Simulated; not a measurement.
Nudged elastic band of GeH₄O

The run: nudged elastic band of GeH₄O. Method and program: RKS r2SCAN/def2-SVP.

It belongs to a series of runs on one base structure; here: band between the two ends. Figures and captions count atoms from 1; the log counts them from 0 in places.

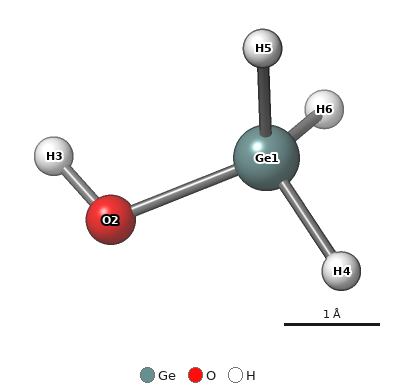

*The structure as given in the input (ball-and-stick view, seen at a tilt; atoms are numbered from 1 in the order of the input). Sticks mark near contacts.*

Bond lengths as drawn: Ge–H 1.53 to 1.54 Å, Ge–O 1.79 Å and H–O 0.97 Å.

The input:
```yaml
crystal:
  periodic: [false, false, false]
  atoms:
    - { symbol: Ge, position_ang: [0.316557, -0.019602, 0.05592] }
    - { symbol: O, position_ang: [0.664335, -0.115001, 1.805351] }
    - { symbol: H, position_ang: [-0.143701, -0.167935, 2.331615] }
    - { symbol: H, position_ang: [1.699189, 0.053801, -0.59293] }
    - { symbol: H, position_ang: [-0.513182, 1.239769, -0.262096] }
    - { symbol: H, position_ang: [-0.449997, -1.272432, -0.411458] }
basis:
  gaussian: { orbitals: def2-SVP }
hamiltonian:
  xc: r2scan
neb:
  order_check: false
  images: 7
  f_tol: 0.05
  max_iterations: 60
  final_atoms:
    - { symbol: Ge, position_ang: [0.04495187, 0.25346586, -0.78215894] }
    - { symbol: O, position_ang: [1.03898571, 0.15997796, 1.19334175] }
    - { symbol: H, position_ang: [0.43364195, -0.2983561, 1.79543073] }
    - { symbol: H, position_ang: [1.81735222, -0.4120589, 1.12124154] }
    - { symbol: H, position_ang: [-1.07272514, 1.12129316, -0.05373534] }
    - { symbol: H, position_ang: [-0.68900561, -1.10572198, -0.34771774] }
  initial_path:
    images:
      - { positions_ang: [[0.316557, -0.019602, 0.05592], [0.664335, -0.115001, 1.805351], [-0.143701, -0.167935, 2.331615], [1.699189, 0.053801, -0.59293], [-0.513182, 1.239769, -0.262096], [-0.449997, -1.272432, -0.411458]] }
      - { positions_ang: [[0.23796746, -0.01451827, 0.04166389], [0.77619952, -0.08672144, 1.76067048], [-0.05764951, -0.19670108, 2.23858107], [1.70182041, 0.04011989, -0.34908055], [-0.56603542, 1.24648554, -0.32635261], [-0.51910147, -1.27006465, -0.4390803]] }
      - { positions_ang: [[0.15937792, -0.00943455, 0.02740779], [0.88806405, -0.05844187, 1.71598996], [0.02840198, -0.22546716, 2.14554715], [1.70445183, 0.02643879, -0.1052311], [-0.61888883, 1.25320209, -0.39060921], [-0.58820594, -1.2676973, -0.46670259]] }
      - { positions_ang: [[0.08078839, -0.00435082, 0.01315168], [0.99992857, -0.03016231, 1.67130944], [0.11445347, -0.25423323, 2.05251322], [1.70708324, 0.01275768, 0.13861836], [-0.67174225, 1.25991863, -0.45486582], [-0.65731042, -1.26532995, -0.49432489]] }
      - { positions_ang: [[0.00219885, 0.0007329, -0.00110442], [1.11179309, -0.00188275, 1.62662893], [0.20050496, -0.28299931, 1.9594793], [1.70971466, -0.00092343, 0.38246781], [-0.72459567, 1.26663517, -0.51912243], [-0.72641489, -1.26296259, -0.52194719]] }
      - { positions_ang: [[0.0128871, 0.06391614, -0.19636805], [1.09359125, 0.03858243, 1.51830713], [0.25878921, -0.28683851, 1.91846716], [1.73662405, -0.10370729, 0.56716124], [-0.81162803, 1.23029967, -0.40277566], [-0.71706257, -1.22365244, -0.47838983]] }
      - { positions_ang: [[0.02357536, 0.12709938, -0.39163168], [1.0753894, 0.07904761, 1.40998534], [0.31707345, -0.2906777, 1.87745502], [1.76353344, -0.20649116, 0.75185468], [-0.8986604, 1.19396417, -0.28642888], [-0.70771025, -1.18434229, -0.43483247]] }
      - { positions_ang: [[0.03426361, 0.19028262, -0.58689531], [1.05718755, 0.11951279, 1.30166354], [0.3753577, -0.2945169, 1.83644288], [1.79044283, -0.30927503, 0.93654811], [-0.98569277, 1.15762867, -0.17008211], [-0.69835793, -1.14503214, -0.3912751]] }
      - { positions_ang: [[0.04495187, 0.25346586, -0.78215894], [1.03898571, 0.15997796, 1.19334175], [0.43364195, -0.2983561, 1.79543073], [1.81735222, -0.4120589, 1.12124154], [-1.07272514, 1.12129316, -0.05373534], [-0.68900561, -1.10572198, -0.34771774]] }
```

Command:
```bash
dft run input.yaml --threads 1 --pin off --max-ram 2048MiB --backend cpu --events-out ev --progress --plain --runs-dir out
```

Output:
```
Engine: dft, aarch64-unknown-linux-gnu
Functional definition: r2SCAN
  parameter k0 = 0.174
  parameter k1 = 0.065
  parameter a1 = 4.9479
  exchange = r2scan_x(k0 = k0, k1 = k1, a1 = a1)
  correlation = r2scan_c
726 factors; their error is unknown
mean field evaluation 1: about -58616.0868 eV, gradient 5.2e1 eV
mean field evaluation 2: about -58592.6853 eV, gradient 1.2e2 eV
mean field evaluation 4: about -58620.5774 eV, gradient 4.0e0 eV
mean field evaluation 8: about -58620.6048 eV, gradient 1.9e-2 eV
mean field -58620.56585516 eV, -2154.2660607306 hartree, gradient 5.2e-5 eV, S^2 0.000000; 0 other end points of the search recorded, 0 dependent functions left out
the calculation of the forces begins
reference -58620.56586366 eV, -2154.2660610427 hartree; 22, 22 occupied and 44, 44 virtual orbitals, 726 factors
726 factors; their error is unknown
mean field evaluation 16: about -58616.2740 eV, gradient 4.3e1 eV
mean field -58619.35187578 eV, -2154.2214478111 hartree, gradient 4.3e-5 eV, S^2 0.000000; 0 other end points of the search recorded, 0 dependent functions left out
[... from here on the field's lines of each further geometry are left out, up to the last ...]
NEB iter   1: max|band force component| = 4.081e0 eV/Å  barrier→ = 4.4250 eV  barrier← = 3.2110 eV  Δτ_max = 0.2000 Å  (227 SCF iters)
NEB iter   2: max|band force component| = 2.235e0 eV/Å  barrier→ = 2.9894 eV  barrier← = 1.7754 eV  Δτ_max = 0.1946 Å  (219 SCF iters)
NEB iter   3: max|band force component| = 1.493e0 eV/Å  barrier→ = 2.4091 eV  barrier← = 1.1951 eV  Δτ_max = 0.1949 Å  (208 SCF iters)
NEB iter   4: max|band force component| = 8.247e-1 eV/Å  barrier→ = 2.2103 eV  barrier← = 0.9963 eV  Δτ_max = 0.1946 Å  (199 SCF iters)
NEB iter   5: max|band force component| = 1.267e0 eV/Å  barrier→ = 2.3696 eV  barrier← = 1.1556 eV  CI = image 5  Δτ_max = 0.1879 Å  (187 SCF iters)
NEB iter   6: max|band force component| = 1.692e0 eV/Å  barrier→ = 2.5070 eV  barrier← = 1.2930 eV  CI = image 5  Δτ_max = 0.0966 Å  (190 SCF iters)
NEB iter   7: max|band force component| = 3.507e-1 eV/Å  barrier→ = 2.4470 eV  barrier← = 1.2331 eV  CI = image 5  Δτ_max = 0.0360 Å  (178 SCF iters)
NEB iter   8: max|band force component| = 2.142e-1 eV/Å  barrier→ = 2.4422 eV  barrier← = 1.2282 eV  CI = image 5  Δτ_max = 0.0205 Å  (179 SCF iters)
NEB iter   9: max|band force component| = 1.094e-1 eV/Å  barrier→ = 2.4371 eV  barrier← = 1.2231 eV  CI = image 5  Δτ_max = 0.0625 Å  (169 SCF iters)
NEB iter  10: max|band force component| = 1.152e-1 eV/Å  barrier→ = 2.4308 eV  barrier← = 1.2168 eV  CI = image 5  Δτ_max = 0.0208 Å  (176 SCF iters)
the calculation of the forces begins
reference -58619.34069542 eV, -2154.2210369405 hartree; 22, 22 occupied and 44, 44 virtual orbitals, 726 factors
726 factors; their error is unknown
mean field -58618.13602977 eV, -2154.1767662942 hartree, gradient 2.3e-5 eV, S^2 0.000000; 1 other end points of the search recorded, 0 dependent functions left out
the calculation of the forces begins
reference -58618.13603798 eV, -2154.1767665959 hartree; 22, 22 occupied and 44, 44 virtual orbitals, 726 factors
NEB iter  11: max|band force component| = 4.462e-2 eV/Å  barrier→ = 2.4298 eV  barrier← = 1.2158 eV  CI = image 5  Δτ_max = 0.0000 Å  (354 SCF iters)
```

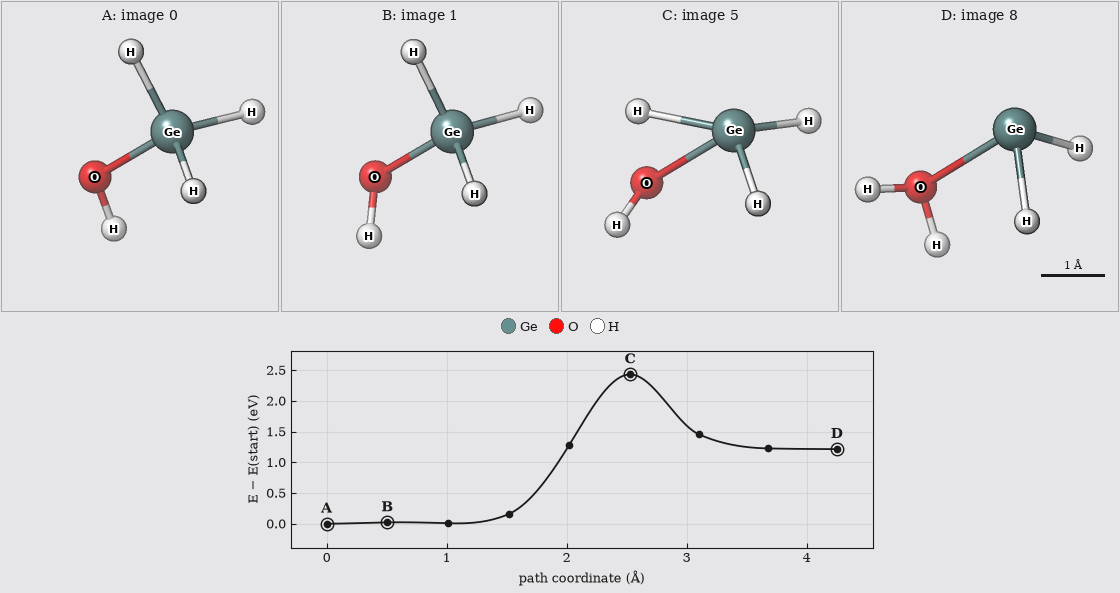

*Images of the last band (counted from 0; ball-and-stick, seen at a tilt) above the energy along the path; the line is a cubic interpolation that uses the forces.*

The highest image is number 5, 2.430 eV above the start and 1.216 eV above the end (the climbing image); the end lies 1.214 eV above the start. The path is 4.25 Å long. The band converged in 11 iterations.

```
Total energy: -58618.13603798 eV, -2154.1767665959 hartree
Atom 0 at     0.179720     0.018942    -0.343182 Å, force     0.009832     0.004884     0.035947 eV/Å
Atom 1 at     0.701882     0.224349     1.616525 Å, force     0.009305    -0.008426    -0.035615 eV/Å
Atom 2 at     0.657658    -0.660110     2.017711 Å, force     0.007805     0.004408     0.000480 eV/Å
Atom 3 at     1.551621     0.003034     0.513239 Å, force    -0.044506    -0.001879     0.006428 eV/Å
Atom 4 at    -0.679500     1.287126    -0.560691 Å, force     0.007001    -0.001878    -0.003269 eV/Å
Atom 5 at    -0.838179    -1.154741    -0.317201 Å, force     0.010563     0.002891    -0.003970 eV/Å
Dipole moment:    -0.006605    -0.292906     0.000899 e Å
this run last wrote the band of iteration 11 to [file]
```

The last band as extended XYZ (Å, eV, eV/Å):
```
6
Properties=species:S:1:pos:R:3:forces:R:3 image=0 energy=-58620.56586
Ge    0.3166   -0.0196    0.0559    0.0003  -0.0002   0.0000
O     0.6643   -0.1150    1.8054   -0.0004   0.0000  -0.0007
H    -0.1437   -0.1679    2.3316    0.0001   0.0002   0.0002
H     1.6992    0.0538   -0.5929    0.0004   0.0000   0.0001
H    -0.5132    1.2398   -0.2621   -0.0002   0.0001   0.0003
H    -0.4500   -1.2724   -0.4115   -0.0002  -0.0001   0.0001
6
Properties=species:S:1:pos:R:3:forces:R:3 image=1 energy=-58620.54453
Ge    0.3030    0.0393    0.0619    0.0025  -0.0023  -0.0005
O     0.5428    0.1285    1.8307    0.0203  -0.0127  -0.0017
H    -0.0171   -0.5018    2.2997   -0.0222   0.0153   0.0019
H     1.6993    0.0003   -0.5702    0.0002   0.0050  -0.0055
H    -0.4624    1.2865   -0.4098   -0.0046  -0.0030   0.0075
H    -0.4924   -1.2341   -0.2858    0.0038  -0.0023  -0.0018
6
Properties=species:S:1:pos:R:3:forces:R:3 image=2 energy=-58620.55833
Ge    0.2557    0.0438    0.0615   -0.0103  -0.0009  -0.0099
O     0.2484    0.2465    1.8363   -0.0093   0.0143  -0.0010
H     0.3303   -0.5951    2.3018    0.0402  -0.0134  -0.0122
H     1.6923   -0.0756   -0.4839    0.0013  -0.0057   0.0462
H    -0.4106    1.3158   -0.4658   -0.0055  -0.0007  -0.0137
H    -0.5429   -1.2168   -0.3235   -0.0164   0.0065  -0.0093
6
Properties=species:S:1:pos:R:3:forces:R:3 image=3 energy=-58620.40875
Ge    0.1872    0.0451    0.0400    0.0069   0.0184   0.2840
O     0.2217    0.2397    1.8158   -0.4790  -0.0398   0.2129
H     0.6140   -0.5752    2.1585   -0.0050   0.1171   0.2119
H     1.6974   -0.1188   -0.1523    0.0531  -0.0963  -0.7650
H    -0.4640    1.2947   -0.5679    0.2116   0.0250   0.0909
H    -0.6831   -1.1668   -0.3677    0.2124  -0.0245  -0.0346
6
Properties=species:S:1:pos:R:3:forces:R:3 image=4 energy=-58619.27996
Ge    0.1792    0.0323   -0.0998   -0.1317   0.1740   1.5821
O     0.4622    0.2628    1.7142   -1.4785   0.1541   0.6425
H     0.6289   -0.6269    2.0563    0.0303   0.0975   0.1474
H     1.6629   -0.0718    0.2029    0.7242  -0.3446  -2.1438
H    -0.5722    1.2807   -0.6072    0.4520  -0.0320  -0.0543
H    -0.7877   -1.1585   -0.3400    0.4037  -0.0490  -0.1740
6
Properties=species:S:1:pos:R:3:forces:R:3 image=5 energy=-58618.13603
Ge    0.1797    0.0189   -0.3432    0.0098   0.0049   0.0359
O     0.7019    0.2243    1.6165    0.0093  -0.0084  -0.0356
H     0.6577   -0.6601    2.0177    0.0078   0.0044   0.0005
H     1.5516    0.0030    0.5132   -0.0445  -0.0019   0.0064
H    -0.6795    1.2871   -0.5607    0.0070  -0.0019  -0.0033
H    -0.8382   -1.1547   -0.3172    0.0106   0.0029  -0.0040
6
Properties=species:S:1:pos:R:3:forces:R:3 image=6 energy=-58619.11203
Ge    0.1351    0.0370   -0.6287   -0.0396  -0.0265  -0.5001
O     0.8447    0.1663    1.4720    0.2335  -0.0711  -0.2614
H     0.7057   -0.6836    1.9231    0.0065   0.0396  -0.1024
H     1.6367    0.0280    0.9005    0.1412   0.0190   0.6993
H    -0.8328    1.2659   -0.4615   -0.1932  -0.0592   0.0668
H    -0.9161   -1.0951   -0.2791   -0.1484   0.0981   0.0977
6
Properties=species:S:1:pos:R:3:forces:R:3 image=7 energy=-58619.34069
Ge    0.0618    0.1293   -0.7662   -0.0094   0.0043  -0.0091
O     0.9444    0.1337    1.2715    0.0053   0.0042  -0.0257
H     0.5448   -0.5920    1.7741   -0.0160   0.0129  -0.0123
H     1.8726   -0.1136    1.1521    0.0253  -0.0168   0.0328
H    -0.9805    1.2196   -0.2707   -0.0120  -0.0023   0.0101
H    -0.8699   -1.0583   -0.2344    0.0069  -0.0024   0.0042
6
Properties=species:S:1:pos:R:3:forces:R:3 image=8 energy=-58619.35188
Ge    0.0450    0.2535   -0.7822   -0.0030  -0.0065  -0.0082
O     1.0390    0.1600    1.1933    0.0021   0.0061   0.0134
H     0.4336   -0.2984    1.7954    0.0087   0.0021  -0.0094
H     1.8174   -0.4121    1.1212   -0.0107  -0.0027   0.0014
H    -1.0727    1.1213   -0.0537    0.0018  -0.0022   0.0058
H    -0.6890   -1.1057   -0.3477    0.0011   0.0032  -0.0030
```

Key numbers:

| quantity | value |
| --- | --- |
| outcome | converged |
| highest image above the start | 2.430 eV |
| highest image above the end | 1.216 eV |
| hardware | 1 thread of Arm Neoverse V1, 24 GiB of memory available, shared host |
| wall time | 3.5 min |
| peak memory | 0.11 GiB |

Remarks:

Whether the highest image is a saddle point, and of what order, was not checked.
